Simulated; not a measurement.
# CdSe (F-43m): how far a G0W0 gap depends on its settings

How well converged is a G0W0 gap of CdSe built on the zincblende prototype?

Program: an electronic-structure code. G0W0, plane waves. Calculated at 0 K for a non-magnetic cell.

1 further run of the same task is left out (it didn't finish).

## (1) The structure to begin with

The cell was relaxed beforehand with r2SCAN.

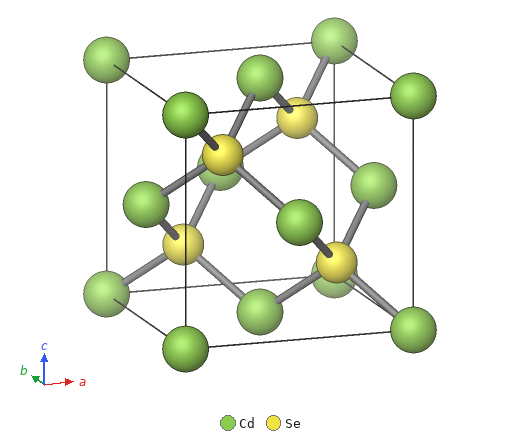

View slightly off an axis; cadmium green, selenium yellow. The conventional cell is drawn.

The structure in full:

```
CELL_PARAMETERS angstrom
0.00000 3.06778 3.06778
3.06778 0.00000 3.06778
3.06778 3.06778 0.00000
ATOMIC_POSITIONS crystal
Cd 0.00000 0.00000 0.00000
Se 0.25000 0.25000 0.25000
```

## (2) From PBE, 30 empty bands, 10 eV

The input, input.yaml:

```yaml
crystal:
  lattice:
    - [0.0, 3.0677809647, 3.0677809647]
    - [3.0677809647, 0.0, 3.0677809647]
    - [3.0677809647, 3.0677809647, 0.0]
  atoms:
    - { symbol: Cd, position: [0.0, 0.0, 0.0] }
    - { symbol: Se, position: [0.25, 0.25, 0.25] }
kpoints:
  mp_grid: { grid: [4, 4, 4] }
hamiltonian:
  xc: pbe
scf:
  occupations: { method: fixed }
gw:
  n_empty_bands: 30
  ecut_chi: 10
  qp_bands: [v1, c1]
  qp_kpoints: band_edges
  screening: { model: contour_deformation }
```

Started as:

```console
$ dft run input.yaml --threads 4 --pin off --max-ram 3686MiB --backend cpu --events-out ev --progress --plain --runs-dir out
```

What it wrote:

```text
Warning: RAYON_NUM_THREADS=4 ignored (pool sized by the plan → 4); use --threads N
Engine: dft, aarch64-unknown-linux-gnu
Pseudopotentials: kind: paw
Pseudopotential: Cd, paw, valence charge 20, recommended cutoff 420 eV (normal), Cd.paw
Pseudopotential: Se, paw, valence charge 16, recommended cutoff 420 eV (normal), Se.paw
Functional definition: PBE
  parameter kappa = 0.804
  parameter beta = 0.06672455060314922
  exchange = pbe_x(kappa = kappa, mu = beta*pi^2/3)
  correlation = pbe_c(beta = beta)
Crystal: 2 atoms, lattice volume = 57.743 Å³
Basis set: ecut = 420 eV, 1139 PW (Γ)
Bands: 22, of which v1, the nominal top of the filled ones, is band 18 counted from 1 (17 counted from 0)
Symmetry: 24 space group operations
Space group: F-43m (ITA 216), of the structure as read, at distance tolerance 3.9e-5 Å
k-points: 8 of 64 (time reversal used)
Non-local potential: Cd, projectors of the file, l = 0: 3, l = 1: 2, l = 2: 2, l = 3: 1
Non-local potential: Se, projectors of the file, l = 0: 2, l = 1: 2, l = 2: 3, l = 3: 1
PAW form: soft (Blöchl's): semilocal exchange-correlation on the pseudo side does not see the compensation charge
PAW one-centre angular grid: Cd, 590 points (default); XC on 64 Gauss nodes
PAW one-centre angular grid: Se, 590 points (default); XC on 64 Gauss nodes
Initial density: superposition of atomic densities (neutral atoms: chi_scale 0, normalization atom), corrected by the library's trained network
Initial wavefunctions: pseudopotential atomic-orbital guess
Functional: x = pbe(κ = 0.804, μ = 0.2195149727645171), c = pbe(β = 0.06672455060314922)
SCF iter   1: F=—  HF=-13724.741161 eV  |F-HF|=—  |Δ(HF+E_count)|=         —  Δρ=3.45e-4  dr2=4.68e-5  ethr=1.77e-3  ⟨swp⟩=4.8  Hψ=642  notcnv=0  defer=13
preconditioner: auto → none  [insulator: Δε(μ)=0.541 eV  Ē_g=12.010 eV  n_scr=14 (ndim 8)  ℏωp=20.7 eV  f_vac=0.214  ε∞_Penn≈4.0]
SCF iter   2: F=—  HF=-13724.741902 eV  |F-HF|=—  |Δ(HF+E_count)|=   7.41e-4  Δρ=1.71e-4  dr2=8.74e-6  ethr=1.30e-7  ⟨swp⟩=3.0  Hψ=448  notcnv=0  defer=13
SCF iter   3: F=—  HF=-13724.741939 eV  |F-HF|=—  |Δ(HF+E_count)|=   3.74e-5  Δρ=7.76e-5  dr2=1.70e-6  ethr=2.43e-8  ⟨swp⟩=2.0  Hψ=260  notcnv=0  defer=13
SCF iter   4: F=—  HF=-13724.741953 eV  |F-HF|=—  |Δ(HF+E_count)|=   1.36e-5  Δρ=1.65e-5  dr2=1.32e-7  ethr=4.73e-9  ⟨swp⟩=2.0  Hψ=255  notcnv=0  defer=14
iter 5 did not close the SCF: its close was put off for the readings that it lacked (scf_convergence_deferred on its scf_iter line)
SCF iter   5: F=-13724.741954 eV  HF=-13724.741953 eV  |F-HF|=1.65e-8  |Δ(HF+E_count)|=   7.65e-7  Δρ=5.73e-6  dr2=1.51e-8  ethr=3.65e-10  ⟨swp⟩=2.1  Hψ=282  notcnv=0  defer=16
SCF iter   6: F=-13724.741954 eV  HF=-13724.741954 eV  |F-HF|=6.58e-10  |Δ(HF+E_count)|=   2.29e-8  Δρ=2.03e-6  dr2=2.38e-9  ethr=4.19e-11  ⟨swp⟩=4.4  Hψ=649  notcnv=0
SCF 1 converged in 6 iterations: F = -13724.741954 eV  dr2 = 2.38e-9
NSCF: frozen V_eff on 8 k-points
G₀W₀ screening: q 1/8
G₀W₀ screening: q 2/8 (q-point 5)
G₀W₀ screening: q 3/8 (q-point 6)
G₀W₀ screening: q 4/8 (q-point 2)
G₀W₀ screening: q 5/8 (q-point 4)
G₀W₀ screening: q 6/8 (q-point 8)
G₀W₀ screening: q 7/8 (q-point 3)
G₀W₀ screening: q 8/8 (q-point 7)
G₀W₀ self-energy: k 1/4
G₀W₀ self-energy: k 2/4
G₀W₀ self-energy: k 3/4
G₀W₀ self-energy: k 4/4
NSCF: frozen V_eff on 1 k-points
SCF converged after 6 iterations
Free energy (F): -13724.741954 eV
Harris-Foulkes:  -13724.741954 eV  (|F-HF|=6.58e-10)
Internal energy: -13724.741954 eV  (E = F + TS)
E sigma→0 (E₀):  -13724.741954 eV
Fermi energy:    7.132694 eV
--- Per-component energies (eV) ---
  E_band       = -900.399754
  E_kinetic    = 623.628920
  E_local      = -6436.945410  (includes V_loc(G=0)·N_el)
  E_nonlocal   = -562.251467
  E_hartree    = 3058.141800
  E_xc         = -280.906567
  E_vxc        = -319.738824  (∫ρ·V_xc dr)
  E_paw        = -5994.771180  (= ΣΔE_a)
  E_vpaw       = -321.375642  (= ΣTr[D̂ρ^β])
  E_aug_tail   = -0.000609  (compensation charges beyond the density's cutoff)
  E_ewald      = -4131.637439
  E_smearing   = -0.000000  (= −TS)
  E_closure    = 0.000000  (closes the sum)
  Σ components = -13724.741954   (vs F -13724.741954, Δ=0.00e0)
--- Band table (eV; the first three rows and the last of 8) ---
  k-point 0: bands = ["-94.4742", "-55.5437", "-55.5437", "-55.5437", "-39.4385", "-39.4385", "-39.4385", "-39.4354", "-39.4354", "-5.3099", "-0.7391", "-0.7391", "-0.7391", "-0.3944", "-0.3944", "7.1327", "7.1327", "7.1327", "7.6731", "13.0539", "13.0539", "13.0539"]
  k-point 1: bands = ["-94.4742", "-55.5438", "-55.5437", "-55.5437", "-39.4386", "-39.4385", "-39.4385", "-39.4354", "-39.4354", "-5.1352", "-0.6884", "-0.6884", "-0.5365", "-0.3923", "-0.3923", "4.5290", "6.7501", "6.7501", "9.3701", "13.0388", "13.5586", "13.5586"]
  k-point 2: bands = ["-94.4742", "-55.5440", "-55.5438", "-55.5438", "-39.4386", "-39.4385", "-39.4385", "-39.4354", "-39.4354", "-4.9578", "-0.6520", "-0.6520", "-0.3725", "-0.3725", "-0.1168", "2.8912", "6.4192", "6.4192", "9.4803", "13.5606", "13.5606", "14.4556"]
  k-point 7: bands = ["-94.4741", "-55.5439", "-55.5439", "-55.5438", "-39.4386", "-39.4385", "-39.4385", "-39.4354", "-39.4353", "-4.8477", "-0.5651", "-0.5620", "-0.4254", "-0.3894", "0.0595", "3.2627", "4.9948", "5.0306", "12.0442", "12.3399", "13.5382", "14.7282"]
--- G₀W₀: contour deformation, 7 samples at zero and on the imaginary axis and 2 off it, 64 q-points, 30 empty bands' worth ---
  eigenvalues of the whole cell's RPA ε∞ on this k-mesh (on a slab, of 1 + 4πα/V) = 52.7038, 52.7038, 52.7038; static W/v taken at q = 0 is 0.018974
  bands read: the sum over 48 bands ends inside a degenerate multiplet in 1 slot, whose members it reads at an even weight; the widest, k=0: bands 48 to 50 (counted from 1) at 1/3 each
  gw.qp_kpoints: band_edges: 4 of 8 stored k-points solved, in 1 pass; an edge of the gap read off the rows below is read off those points alone
    valence top: of the k-points left out ik 5 came nearest to being solved in a further pass, in band 18 (counted from 1, as in the quasiparticle table): it holds the edge there only if its correction is more favourable than any solved in that band by at least 0.736 eV; those differ by 0.101 eV
    conduction bottom: of the k-points left out ik 3 came nearest to being solved in a further pass, in band 19 (counted from 1, as in the quasiparticle table): it holds the edge there only if its correction is more favourable than any solved in that band by at least 2.203 eV; those differ by 0.548 eV
    ik  band        ε_KS         Σx   Σc(E_QP)       V_xc       Z   E_QP_lin       E_QP  E_QP is
     0    18      7.1327   -19.7750     2.5553   -17.1707  0.7480     7.0836     7.0838  root
     0    19      7.6731    -8.8722    -3.0689   -12.6263  0.7610     8.4095     8.3582  root
     1    18      6.7501   -19.1675     2.6410   -16.4543  0.7441     6.6775     6.6778  root
     1    19      9.3701    -8.9082    -3.2167   -12.8722  0.7551    10.1848    10.1173  root
     2    18      6.4192   -18.6968     2.7431   -15.8657  0.7402     6.3307     6.3312  root
     2    19      9.4803    -8.1754    -3.3552   -12.2843  0.7569    10.3033    10.2341  root
     6    18      5.3662   -17.2389     3.0146   -14.0742  0.7241     5.2144     5.2161  root
     6    19     10.3101    -5.9770    -3.3838    -9.5666  0.7576    10.5189    10.5159  root
```

It took 3.8 s on 4 threads of Arm Neoverse N1, shared host; peak memory 0.38 GiB.

The run ends with 1.27 eV on its mesh, which is not to be quoted. The screening cutoff is far too low to describe local fields.

## (3) From PBE, 45 empty bands, 120 eV

Changes to input.yaml since step 2:

```diff
@@ -15,4 +15,4 @@
 gw:
-  n_empty_bands: 30
-  ecut_chi: 10
+  n_empty_bands: 45
+  ecut_chi: 120
   qp_bands: [v1, c1]
```

Started as:

```console
$ dft run input.yaml --threads 4 --pin off --max-ram 3686MiB --backend cpu --events-out ev --progress --plain --runs-dir out
```

What it wrote:

```text
Warning: RAYON_NUM_THREADS=4 ignored (pool sized by the plan → 4); use --threads N
[... 9 set-up lines as earlier in the session ...]
Crystal: 2 atoms, lattice volume = 57.743 Å³
Basis set: ecut = 420 eV, 1139 PW (Γ)
Bands: 22, of which v1, the nominal top of the filled ones, is band 18 counted from 1 (17 counted from 0)
[... 2 set-up lines as earlier in the session ...]
k-points: 8 of 64 (time reversal used)
[... 8 set-up lines as earlier in the session ...]
SCF iter   1: F=—  HF=-13724.741161 eV  |F-HF|=—  |Δ(HF+E_count)|=         —  Δρ=3.45e-4  dr2=4.68e-5  ethr=1.77e-3  ⟨swp⟩=4.8  Hψ=642  notcnv=0  defer=13
preconditioner: auto → none  [insulator: Δε(μ)=0.541 eV  Ē_g=12.010 eV  n_scr=14 (ndim 8)  ℏωp=20.7 eV  f_vac=0.214  ε∞_Penn≈4.0]
SCF iter   2: F=—  HF=-13724.741902 eV  |F-HF|=—  |Δ(HF+E_count)|=   7.41e-4  Δρ=1.71e-4  dr2=8.74e-6  ethr=1.30e-7  ⟨swp⟩=3.0  Hψ=448  notcnv=0  defer=13
SCF iter   3: F=—  HF=-13724.741939 eV  |F-HF|=—  |Δ(HF+E_count)|=   3.74e-5  Δρ=7.76e-5  dr2=1.70e-6  ethr=2.43e-8  ⟨swp⟩=2.0  Hψ=260  notcnv=0  defer=13
SCF iter   4: F=—  HF=-13724.741953 eV  |F-HF|=—  |Δ(HF+E_count)|=   1.36e-5  Δρ=1.65e-5  dr2=1.32e-7  ethr=4.73e-9  ⟨swp⟩=2.0  Hψ=255  notcnv=0  defer=14
iter 5 did not close the SCF: its close was put off for the readings that it lacked (scf_convergence_deferred on its scf_iter line)
SCF iter   5: F=-13724.741954 eV  HF=-13724.741953 eV  |F-HF|=1.65e-8  |Δ(HF+E_count)|=   7.65e-7  Δρ=5.73e-6  dr2=1.51e-8  ethr=3.65e-10  ⟨swp⟩=2.1  Hψ=282  notcnv=0  defer=16
SCF iter   6: F=-13724.741954 eV  HF=-13724.741954 eV  |F-HF|=6.58e-10  |Δ(HF+E_count)|=   2.29e-8  Δρ=2.03e-6  dr2=2.38e-9  ethr=4.19e-11  ⟨swp⟩=4.4  Hψ=649  notcnv=0
SCF 1 converged in 6 iterations: F = -13724.741954 eV  dr2 = 2.38e-9
NSCF: frozen V_eff on 8 k-points
G₀W₀ screening: q 1/8
G₀W₀ screening: q 2/8 (q-point 5)
G₀W₀ screening: q 3/8 (q-point 6)
G₀W₀ screening: q 4/8 (q-point 2)
G₀W₀ screening: q 5/8 (q-point 4)
G₀W₀ screening: q 6/8 (q-point 8)
G₀W₀ screening: q 7/8 (q-point 3)
G₀W₀ screening: q 8/8 (q-point 7)
G₀W₀ self-energy: k 1/4
G₀W₀ self-energy: k 2/4
G₀W₀ self-energy: k 3/4
G₀W₀ self-energy: k 4/4
NSCF: frozen V_eff on 1 k-points
SCF converged after 6 iterations
Free energy (F): -13724.741954 eV
Harris-Foulkes:  -13724.741954 eV  (|F-HF|=6.58e-10)
Internal energy: -13724.741954 eV  (E = F + TS)
E sigma→0 (E₀):  -13724.741954 eV
Fermi energy:    7.132694 eV
--- Per-component energies (eV) ---
  E_band       = -900.399754
  E_kinetic    = 623.628920
  E_local      = -6436.945410  (includes V_loc(G=0)·N_el)
  E_nonlocal   = -562.251467
  E_hartree    = 3058.141800
  E_xc         = -280.906567
  E_vxc        = -319.738824  (∫ρ·V_xc dr)
  E_paw        = -5994.771180  (= ΣΔE_a)
  E_vpaw       = -321.375642  (= ΣTr[D̂ρ^β])
  E_aug_tail   = -0.000609  (compensation charges beyond the density's cutoff)
  E_ewald      = -4131.637439
  E_smearing   = -0.000000  (= −TS)
  E_closure    = 0.000000  (closes the sum)
  Σ components = -13724.741954   (vs F -13724.741954, Δ=0.00e0)
--- Band table (eV; the first three rows and the last of 8) ---
  k-point 0: bands = ["-94.4742", "-55.5437", "-55.5437", "-55.5437", "-39.4385", "-39.4385", "-39.4385", "-39.4354", "-39.4354", "-5.3099", "-0.7391", "-0.7391", "-0.7391", "-0.3944", "-0.3944", "7.1327", "7.1327", "7.1327", "7.6731", "13.0539", "13.0539", "13.0539"]
  k-point 1: bands = ["-94.4742", "-55.5438", "-55.5437", "-55.5437", "-39.4386", "-39.4385", "-39.4385", "-39.4354", "-39.4354", "-5.1352", "-0.6884", "-0.6884", "-0.5365", "-0.3923", "-0.3923", "4.5290", "6.7501", "6.7501", "9.3701", "13.0388", "13.5586", "13.5586"]
  k-point 2: bands = ["-94.4742", "-55.5440", "-55.5438", "-55.5438", "-39.4386", "-39.4385", "-39.4385", "-39.4354", "-39.4354", "-4.9578", "-0.6520", "-0.6520", "-0.3725", "-0.3725", "-0.1168", "2.8912", "6.4192", "6.4192", "9.4803", "13.5606", "13.5606", "14.4556"]
  k-point 7: bands = ["-94.4741", "-55.5439", "-55.5439", "-55.5438", "-39.4386", "-39.4385", "-39.4385", "-39.4354", "-39.4353", "-4.8477", "-0.5651", "-0.5620", "-0.4254", "-0.3894", "0.0595", "3.2627", "4.9948", "5.0306", "12.0442", "12.3399", "13.5382", "14.7282"]
--- G₀W₀: contour deformation, 8 samples at zero and on the imaginary axis and 2 off it, 64 q-points, 45 empty bands' worth ---
  eigenvalues of the whole cell's RPA ε∞ on this k-mesh (on a slab, of 1 + 4πα/V) = 50.7315, 50.7315, 50.7315; static W/v taken at q = 0 is 0.019712
  bands read: the sum over 63 bands ends inside a degenerate multiplet in 2 slots, whose members it reads at an even weight; the widest, k=2: bands 63 to 64 (counted from 1) at 1/2 each
  gw.qp_kpoints: band_edges: 4 of 8 stored k-points solved, in 1 pass; an edge of the gap read off the rows below is read off those points alone
    valence top: of the k-points left out ik 5 came nearest to being solved in a further pass, in band 18 (counted from 1, as in the quasiparticle table): it holds the edge there only if its correction is more favourable than any solved in that band by at least 0.736 eV; those differ by 0.188 eV
    conduction bottom: of the k-points left out ik 3 came nearest to being solved in a further pass, in band 19 (counted from 1, as in the quasiparticle table): it holds the edge there only if its correction is more favourable than any solved in that band by at least 2.401 eV; those differ by 0.338 eV
    ik  band        ε_KS         Σx   Σc(E_QP)       V_xc       Z   E_QP_lin       E_QP  E_QP is
     0    18      7.1327   -19.7750     2.4725   -17.1707  0.7115     6.9999     7.0010  root
     0    19      7.6731    -8.8722    -3.3729   -12.6263  0.7413     8.0658     8.0543  root
     1    18      6.7501   -19.1675     2.5350   -16.4543  0.7086     6.5697     6.5718  root
     1    19      9.3701    -8.9082    -3.5269   -12.8722  0.7339     9.8237     9.8072  root
     2    18      6.4192   -18.6968     2.6144   -15.8657  0.7053     6.1992     6.2025  root
     2    19      9.4803    -8.1754    -3.6701   -12.2843  0.7381     9.9359     9.9191  root
     6    18      5.3662   -17.2389     2.8453   -14.0742  0.6916     5.0384     5.0468  root
     6    19     10.3101    -5.9770    -3.4889    -9.5666  0.7452    10.4115    10.4108  root
```

It took 8.3 s on 4 threads of Arm Neoverse N1, shared host; peak memory 0.41 GiB.

With 45 empty bands and 120 eV for the screening, the 4×4×4 mesh shows 0.54 eV for PBE and 1.05 eV for the quasiparticles (+0.51 eV). The renormalisation factors Z of the two edge bands lie between 0.69 and 0.75.

[end of part 1 of 2]
